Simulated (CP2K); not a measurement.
**One shape, several levels: C4H5Br (SMILES C=C1CC1Br)**

Wanted: a comparison of 3 runs (AM1, GFN2-xTB, GFN1-xTB) of C4H5Br. 

Program for the calculation: CP2K 2026.2.

2 further runs of the same task are left out: 1 that didn't finish, 1 set aside as unsound or not needed.

**1. The structure to begin with**

C4H5Br has 10 atoms, charge 0, and is taken as a singlet. As SMILES, `C=C1CC1Br`. Geometry: relaxed at GFN2-xTB.

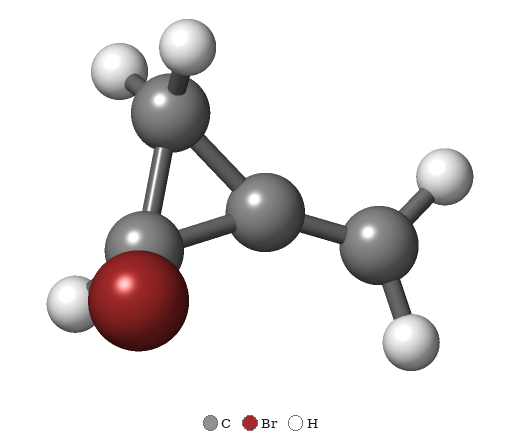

Viewed from a chosen angle; carbon grey, bromine red, hydrogen white.

**2. Energy and gradient at AM1 (run 1)**

Input file job.inp:

```
&GLOBAL
  PROJECT job
  RUN_TYPE ENERGY_FORCE
  PRINT_LEVEL MEDIUM
&END GLOBAL

&FORCE_EVAL
  METHOD Quickstep
  &DFT
    &QS
      METHOD AM1
      EPS_DEFAULT 1.0E-12
      &SE
        &COULOMB
          CUTOFF [angstrom] 50
          RC_RANGE [angstrom] 0
        &END COULOMB
        &EXCHANGE
          CUTOFF [angstrom] 50
          RC_RANGE [angstrom] 0
        &END EXCHANGE
      &END SE
    &END QS
    &POISSON
      PERIODIC NONE
      POISSON_SOLVER ANALYTIC
    &END POISSON
    &SCF
      SCF_GUESS ATOMIC
      EPS_SCF 1.0E-06
      MAX_SCF 150
      ADDED_MOS 8
      MAX_DIIS 12
      &DIAGONALIZATION
        ALGORITHM STANDARD
      &END DIAGONALIZATION
      &MIXING
        METHOD DIRECT_P_MIXING
        ALPHA 0.4
      &END MIXING
    &END SCF
    &PRINT
      &MOMENTS
        PERIODIC F
        REFERENCE COM
        MAX_MOMENT 1
      &END MOMENTS
      &MO ON
        ENERGIES T
        OCCUPATION_NUMBERS T
        NDIGITS 6
        &EACH
          QS_SCF 0
        &END EACH
        ADD_LAST NUMERIC
      &END MO
      &HIRSHFELD OFF
      &END HIRSHFELD
    &END PRINT
  &END DFT
  &SUBSYS
    ! vacuum box
    &CELL
      ABC 19.8 19.9 18.9
      PERIODIC NONE
    &END CELL
    &COORD
      SCALED T
      C    0.43770202   0.47633166   0.46767751
      C    0.50236364   0.47710905   0.48172037
      C    0.56050303   0.44918945   0.51978333
      C    0.56752576   0.51033518   0.47278333
      Br   0.58255202   0.59736332   0.51643360
      H    0.40492172   0.43822613   0.48920820
      H    0.41477071   0.51360854   0.43397487
      H    0.56288182   0.45622462   0.57648439
      H    0.58302424   0.40263668   0.50201455
      H    0.59507828   0.50715176   0.42351561
    &END COORD
  &END SUBSYS
  ! extra output
  &PRINT
    &FORCES ON
    &END FORCES
  &END PRINT
&END FORCE_EVAL
```

On the command line:

```bash
$ OMP_NUM_THREADS=1 cp2k.psmp -i job.inp -o job.out
```

The program printed:

```text
CP2K| version string:                                       CP2K version 2026.2
[...]
 GLOBAL| Method name                                                        CP2K
[...]
 GLOBAL| Run type                                                   ENERGY_FORCE
[...]
                             - Atoms:                                         10
[...]
                             - Spherical basis functions:                     25
[...]
 Number of electrons:                                                         28
[...]
     1 P_Mix/Diag. 0.40E+00    0.0     0.78170550       -27.0901916741 -2.71E+01
[...]
    22 DIIS/Diag.  0.22E-06    0.0     0.00000067       -34.2616989059 -2.63E-13
  *** SCF run converged in    22 steps ***
  Core-core repulsion energy [eV]:                           1910.86172343469320
  Core Hamiltonian energy [eV]:                             -1476.20477902714470
  Two-electron integral energy [eV]:                        -2733.93036982485546
  Electronic energy [eV]:                                   -2843.16996393957243
  Total energy [eV]:                                         -932.30824050487934
  Atomic reference energy [eV]:                               934.65782270120530
  Heat of formation [kcal/mol]:                                54.18265691623492
[...]
 SE_DIPOLE| Moment [Debye]          0.51992158       1.43711860       0.42540387
 SE_DIPOLE| Derivative [a.u.]       0.00000000       0.00000000       0.00000000
 ENERGY| Total FORCE_EVAL ( QS ) energy [hartree]            -34.261698905851809
 FORCES| Atomic forces [hartree/bohr]
 FORCES|   Atom     x               y               z               |f|
 FORCES|      1  1.18600138E-02 -6.97315411E-04  1.84143954E-03   1.20223573E-02
 FORCES|      2  5.12453781E-04 -6.29214424E-04  1.31319539E-03   1.54369745E-03
 FORCES|      3 -8.20675995E-03  1.05610937E-02 -1.09570682E-02   1.72900247E-02
 FORCES|      4 -8.17489958E-04  1.89299462E-02  1.79622485E-02   2.61084952E-02
 FORCES|      5 -1.31472465E-03 -1.24248169E-02 -8.55539756E-03   1.51426353E-02
 FORCES|      6 -1.06360188E-02 -1.04772424E-02  5.28655072E-03   1.58380909E-02
 FORCES|      7 -7.77149683E-03  1.01455211E-02 -9.15218572E-03   1.57191051E-02
 FORCES|      8  1.67150265E-03 -5.05797199E-04  1.89540487E-02   1.90343298E-02
 FORCES|      9  7.28885908E-03 -1.59540204E-02 -4.20517965E-03   1.80372329E-02
 FORCES|     10  7.41366091E-03  1.05184578E-03 -1.24876516E-02   1.45605697E-02
 FORCES| Sum     3.05311332E-16  9.15933995E-16 -1.03909936E-15
 FORCES| Total atomic force                                       1.41840670E-15
[...]
```

It took 1.3 s on 1 thread of Intel Xeon Platinum 8259CL at 2.50GHz (Skylake/Cascade Lake), shared host; peak memory 0.19 GiB.

**3. Energy and gradient at GFN2-xTB (run 2)**

Input file molecule.xyz:

```xyz
10

C     -1.651920    -0.129070    -0.390890
C     -0.371620    -0.113600    -0.125480
C      0.779540    -0.669200     0.593910
C      0.918590     0.547600    -0.294390
Br     1.216110     2.279460     0.530600
H     -2.300970    -0.887370     0.016040
H     -2.105960     0.612740    -1.027870
H      0.826640    -0.529200     1.665560
H      1.225460    -1.595600     0.258080
H      1.464130     0.484250    -1.225550
```

Input file molecule.inp:

```
&GLOBAL
 PROJECT molecule
 RUN_TYPE ENERGY_FORCE
 PRINT_LEVEL MEDIUM
&END GLOBAL
&FORCE_EVAL
 METHOD Quickstep
 &DFT
  CHARGE 0
  MULTIPLICITY 1
  &QS
   METHOD XTB
   EPS_DEFAULT 1.0E-10
   &XTB
    GFN_TYPE TBLITE
    &TBLITE
     METHOD GFN2
    &END TBLITE
    CHECK_ATOMIC_CHARGES F
   &END XTB
  &END QS
  &POISSON
   PERIODIC NONE
   POISSON_SOLVER ANALYTIC
  &END POISSON
  &SCF
   SCF_GUESS CORE
   EPS_SCF 1.0E-07
   MAX_SCF 50
   ADDED_MOS 4
   &DIAGONALIZATION
    ALGORITHM STANDARD
   &END DIAGONALIZATION
   &MIXING
    METHOD DIRECT_P_MIXING
    ALPHA 0.4
   &END MIXING
   &SMEAR ON
    METHOD FERMI_DIRAC
    ELECTRONIC_TEMPERATURE [K] 300
   &END SMEAR
  &END SCF
  &PRINT
   &MOMENTS
    PERIODIC F
    REFERENCE COM
    MAX_MOMENT 1
   &END MOMENTS
   &MO ON
    ENERGIES T
    OCCUPATION_NUMBERS T
    NDIGITS 6
    &EACH
     QS_SCF 0
    &END EACH
    ADD_LAST NUMERIC
   &END MO
   &HIRSHFELD OFF
   &END HIRSHFELD
  &END PRINT
 &END DFT
 &SUBSYS
  &CELL
   ABC [angstrom] 19.8 19.9 18.9
   PERIODIC NONE
  &END CELL
  &TOPOLOGY
   COORD_FILE_NAME molecule.xyz
   COORD_FILE_FORMAT XYZ
   &CENTER_COORDINATES
   &END CENTER_COORDINATES
  &END TOPOLOGY
 &END SUBSYS
 &PRINT
  &FORCES ON
  &END FORCES
 &END PRINT
&END FORCE_EVAL
```

On the command line:

```bash
$ OMP_NUM_THREADS=1 cp2k.psmp -i molecule.inp > molecule.out 2>&1
```

The program printed:

```text
CP2K| version string:                                       CP2K version 2026.2
[...]
 GLOBAL| Method name                                                        CP2K
[...]
 GLOBAL| Run type                                                   ENERGY_FORCE
[...]
                             - Atoms:                                         10
[...]
                             - Spherical basis functions:                     30
[...]
 Number of electrons:                                                         28
[...]
  *** SCF run converged in    17 steps ***
[...]
  Fermi energy:                                                -0.27768285539516
[...]
 TB_DIPOLE| Moment [Debye]         -0.72946124      -2.15937131      -0.62243378
 TB_DIPOLE| Derivative [a.u.]       0.00000000       0.00000000       0.00000000
[...]
 ENERGY| Total FORCE_EVAL ( QS ) energy [hartree]            -15.124446278523378
 FORCES| Atomic forces [hartree/bohr]
 FORCES|   Atom     x               y               z               |f|
 FORCES|      1 -5.22628498E-05 -3.61661615E-05 -7.66601569E-05   9.95799998E-05
 FORCES|      2 -2.72966257E-05  1.51539570E-06  1.11569435E-04   1.14870105E-04
 FORCES|      3 -1.28060192E-04  7.85597629E-05  3.42688968E-05   1.54095446E-04
 FORCES|      4 -4.18731135E-05 -4.79691269E-05 -8.63757570E-05   1.07308742E-04
 FORCES|      5 -7.73404364E-06 -4.30616569E-06 -4.31475621E-06   9.84761978E-06
 FORCES|      6  6.95713353E-05  1.28304803E-04 -5.81733201E-05   1.57119153E-04
 FORCES|      7  7.38411379E-05 -7.93839148E-05  1.06460581E-04   1.51947935E-04
 FORCES|      8  2.71339861E-05 -1.50101411E-05 -5.66509402E-05   6.45824013E-05
 FORCES|      9  7.63640073E-05 -5.87399810E-05  1.53893810E-06   9.63546330E-05
 FORCES|     10  1.03163577E-05  3.31955295E-05  2.83370799E-05   4.48481941E-05
 FORCES| Sum    -8.47032947E-19 -1.31459513E-17  1.11005362E-16
 FORCES| Total atomic force                                       1.11784274E-16
[...]
```

It took 1.2 s on 1 thread of Intel Xeon Platinum 8259CL at 2.50GHz (Skylake/Cascade Lake), shared host; peak memory 0.19 GiB.

**4. Energy and forces at GFN1-xTB (run 3)**

Input file run.inp:

```
&GLOBAL
    PROJECT run
    RUN_TYPE ENERGY_FORCE
    PRINT_LEVEL MEDIUM
&END GLOBAL

&FORCE_EVAL
    METHOD QUICKSTEP
    &DFT
        &QS
            METHOD XTB
            EPS_DEFAULT 1.0E-10
            &XTB
                GFN_TYPE 1
                CHECK_ATOMIC_CHARGES F
            &END XTB
        &END QS
        &POISSON
            PERIODIC NONE
            POISSON_SOLVER ANALYTIC
        &END POISSON
        &SCF
            SCF_GUESS ATOMIC
            EPS_SCF 1.0E-06
            MAX_SCF 40
            &OT
                MINIMIZER CG
                PRECONDITIONER FULL_ALL
            &END OT
            &OUTER_SCF
                EPS_SCF 1.0E-06
                MAX_SCF 5
            &END OUTER_SCF
        &END SCF
        &PRINT
            &MOMENTS
                PERIODIC F
                REFERENCE COM
                MAX_MOMENT 1
            &END MOMENTS
            &MO_CUBES
                NLUMO 5
                NHOMO -1
                WRITE_CUBE F
            &END MO_CUBES
            &HIRSHFELD OFF
            &END HIRSHFELD
        &END PRINT
    &END DFT
    &SUBSYS
        &CELL
            ABC 15.8 15.9 14.9
            PERIODIC NONE
        &END CELL
        &COORD
            C     -1.651920    -0.129070    -0.390890
            C     -0.371620    -0.113600    -0.125480
            C      0.779540    -0.669200     0.593910
            C      0.918590     0.547600    -0.294390
            Br     1.216110     2.279460     0.530600
            H     -2.300970    -0.887370     0.016040
            H     -2.105960     0.612740    -1.027870
            H      0.826640    -0.529200     1.665560
            H      1.225460    -1.595600     0.258080
            H      1.464130     0.484250    -1.225550
        &END COORD
        &TOPOLOGY
            &CENTER_COORDINATES
            &END CENTER_COORDINATES
        &END TOPOLOGY
    &END SUBSYS
    &PRINT
        &FORCES ON
        &END FORCES
    &END PRINT
&END FORCE_EVAL
```

On the command line:

```bash
$ OMP_NUM_THREADS=1 cp2k.psmp -i run.inp -o run.out
```

The program printed:

```text
CP2K| version string:                                       CP2K version 2026.2
[...]
 GLOBAL| Method name                                                        CP2K
[...]
 GLOBAL| Run type                                                   ENERGY_FORCE
[...]
                             - Atoms:                                         10
[...]
                             - Spherical basis functions:                     35
[...]
 Number of electrons:                                                         28
[...]
     1 OT CG       0.15E+00    0.0     0.03791800       -14.9372711393 -1.49E+01
[...]
    11 OT CG       0.12E+00    0.0     0.00000068       -14.9595389712 -7.93E-11
  *** SCF run converged in    11 steps ***
[...]
 TB_DIPOLE| Moment [Debye]         -0.11440561      -1.02171237      -0.31608276
 TB_DIPOLE| Derivative [a.u.]       0.00000000       0.00000000       0.00000000
[...]
 ENERGY| Total FORCE_EVAL ( QS ) energy [hartree]            -14.959538971219880
 FORCES| Atomic forces [hartree/bohr]
 FORCES|   Atom     x               y               z               |f|
 FORCES|      1 -1.71609073E-03 -7.44134649E-04  4.35720674E-04   1.92056145E-03
 FORCES|      2  8.06955707E-03  2.70322751E-03 -5.79555465E-04   8.53001025E-03
 FORCES|      3 -8.56579183E-05  2.21772552E-03 -2.06949322E-03   3.03454213E-03
 FORCES|      4 -1.03624843E-03  1.46754019E-03  3.15717616E-03   3.63252616E-03
 FORCES|      5 -7.32763688E-04 -8.11394004E-04  4.88150409E-04   1.19732772E-03
 FORCES|      6 -2.90148316E-03 -1.74117783E-03  6.23815425E-04   3.44085025E-03
 FORCES|      7 -1.89022620E-03  1.40529279E-03 -1.76918828E-03   2.94581570E-03
 FORCES|      8  6.11383751E-05  6.59591728E-04  1.61359462E-03   1.74427256E-03
 FORCES|      9  8.41798991E-04 -2.14941941E-03 -1.12453672E-03   2.56772509E-03
 FORCES|     10 -6.10024312E-04 -3.00725185E-03 -7.75683603E-04   3.16502424E-03
 FORCES| Sum    -2.99239800E-17 -3.71664505E-16  5.10442383E-16
 FORCES| Total atomic force                                       6.32124493E-16
[...]
```

Wall time 1.8 s (1 thread of Intel Xeon Platinum 8259CL at 2.50GHz (Skylake/Cascade Lake), shared host); peak memory 0.19 GiB.

**5. Overview of the runs**

```csv
run,level,SCF convergence threshold,iteration cap,energy (Eh),dipole moment (D),HOMO energy (eV),LUMO energy (eV),wall time
1,AM1,1e-06,150,-34.261699,1.59,-10.46,0.27,1.3 s
2,GFN2-xTB,1e-07,50,-15.124446,2.36,-10.86,-6.66,1.2 s
3,GFN1-xTB,1e-06,40,-14.959539,1.08,-11.35,–,1.8 s
```

**6. Results**

| quantity | value |
| --- | --- |
| run 3: total energy | -14.95954 Eh |
| run 3: dipole moment (from atomic charges alone) | 1.08 D |
| run 3: HOMO energy | -11.35 eV |
| run 3: dispersion energy | -9.39 kJ/mol |
| run 3: largest force on an atom | 0.439 eV/Å |

**Reading.** The dipole moment (its size) runs from 1.08 D (GFN1-xTB) to 2.36 D (GFN2-xTB). Some of these are taken from atomic charges alone. Force-field and semi-empirical energies have zeros of their own, so their totals don't compare. All runs together took 4.3 s, the longest 1.8 s.
